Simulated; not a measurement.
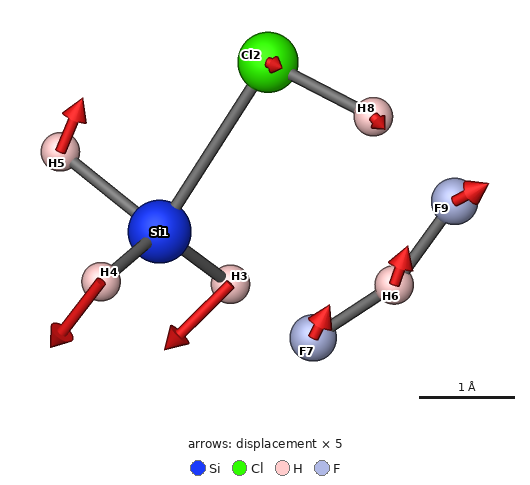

This is a constrained relaxation of SiH$_{5}$ClF$_{2}$. The starting structure is drawn; red arrows show the displacements, magnified 5 times. The two geometries are superimposed by the best rigid fit.

The picture is a ball-and-stick view, seen at a tilt.

The reaction that was planned forms Si1–F7, H6–F9, Cl2–H8 and breaks Si1–Cl2, H6–F7, H8–F9 (atoms numbered from 1 in input order).

All numbers below come from an electronic-structure code, RKS PBE0-D4/def2-SVP. Set-up: held fixed: the distance between atoms 1 (Si) and 7 (F), the distance between atoms 6 (H) and 9 (F), the distance between atoms 2 (Cl) and 8 (H), the distance between atoms 1 (Si) and 2 (Cl), the distance between atoms 6 (H) and 7 (F), the distance between atoms 8 (H) and 9 (F), counting from 1; force threshold 0.04 eV/Å; at most 150 steps.

Question: Atoms of which element are displaced furthest, and by how much?

Answer: Hydrogen: up to 0.20 Å, against 0.09 Å for fluorine.

Question: What did the optimiser do to the structure, and how much energy did it gain?

Answer: The largest moves after the best rigid fit, 0.20 Å, are those of H3 and H4. By element the largest moves are H 0.20 Å, F 0.09 Å, Cl 0.04 Å, Si 0.01 Å. Near-neighbour distances that change, for instance: Si1–H3 1.447 → 1.481 Å, Si1–H5 1.480 → 1.503 Å. Bond angles that change, for instance: H3–Si1–H4 135.7° → 124.1°, Cl2–Si1–H3 105.6° → 113.5°, F7–H6–F9 159.3° → 163.5°. The energy falls by 2.69 kcal/mol in 3 geometry steps. The largest force component left free by the constraints goes from 0.52 to 0.04 eV/Å.

The PBE0-D4/def2-SVP run behind this (9 atoms in its input) took 11 s of wall time on 4 threads of Intel Xeon at 2.7 GHz. The command was `dft run in.yaml --threads 4 --pin off --events-out ev --progress --plain --max-ram 9574MiB`. The host was shared, and the program was a development build.
